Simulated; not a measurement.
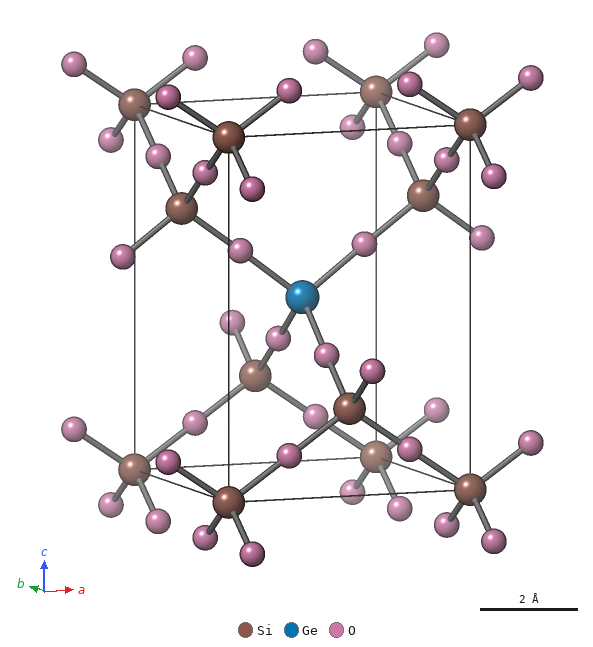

The figure gives a ball-and-stick picture of the atoms, viewed slightly off an axis. The outline marks the conventional unit cell. Atoms just outside the outline that bond to atoms inside are added.

Si₃GeO₈, space group P-4m2 (No. 115), a = 5.361 Å, b = 5.361 Å, c = 7.618 Å, α = 90.00°, β = 90.00°, γ = 90.00°. It goes back to a structure type filled with these elements by a generator (whether the compound takes this form wasn't checked). Earlier steps of the study, as a rule a relaxation of our own, may have changed the cell and positions, so they can lie some per cent off the listed ones. The program was used for an electronic-structure calculation on it.

This one geometry was computed with an electronic-structure code (DFT, plane waves, PAW) at three levels of theory: PBE, PBEsol and r2SCAN.

Question: Which level gives the highest pressure at this volume, and what does that say about its equilibrium volume?

Answer: Highest: PBE (0.0 GPa), which points to the largest equilibrium volume. Lowest, with the smallest volume: r2SCAN (-3.7 GPa). Levels within 0.5 GPa of each other can't be told apart.

Question: How does the band gap change with the level of theory?

Answer: PBE: a gap of 4.61 eV, indirect; PBEsol: a gap of 4.61 eV, indirect; r2SCAN: a gap of 5.33 eV, indirect.

Question: Collect the results in a table.

Answer:
| level | cutoff (eV) | k-mesh of the run's cell | gap (eV) | pressure (GPa) |
| --- | --- | --- | --- | --- |
| PBE | 420 | 4×4×4 | 4.61 | 0.0 |
| PBEsol | 420 | 4×4×4 | 4.61 | -2.0 |
| r2SCAN | 500 | 4×4×4 | 5.33 | -3.7 |

Gaps are taken on the k-mesh, the band path or extra points of each run.

Wall-clock times with 12 atoms in the input: PBE single point, 11 s; PBEsol single point, 11 s; r2SCAN single point, 20 s. They ran on 4 threads of AMD EPYC 9R45 (Zen 5). Launch command: `dft run input.yaml --threads 4 --pin off --max-ram 8192MiB --backend cpu --events-out ev --progress --plain --runs-dir out`. This isn't a like-for-like benchmark. The hosts were shared with other jobs. The program was a development build.
